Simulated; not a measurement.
The uranium ion U⁸¹⁺ in the configuration [Ne] 3s1. Method: Dirac Kohn-Sham, PBE, spin-unpolarised, spherical densities, point nucleus; computed with the in-house radial solver.

```
Z 92
configuration [Ne] 3s1
relativity Dirac
functional pbe,pbe
spin unpolarised
j_filling energy
nucleus point
c 137.035999084
```

Wanted: the large and small radial components of the 3s1/2 spinor.

The spinor has κ = −1: the large component has l = 0 and 2 radial nodes (r = 0.0156 and 0.0668 bohr), the small one has l = 1. The small component carries 1.2 % of the norm; ⟨r⟩ = 0.136 bohr and the eigenvalue is −12.13 keV.

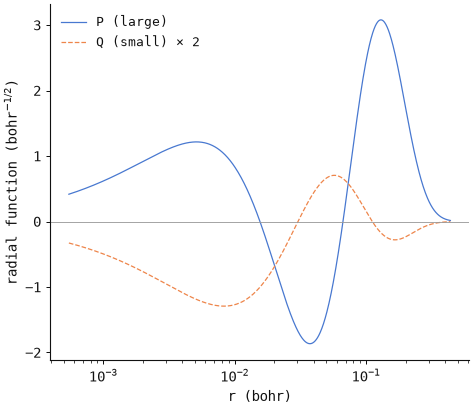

The run behind this took 0.04 s on one thread (processor not recorded).
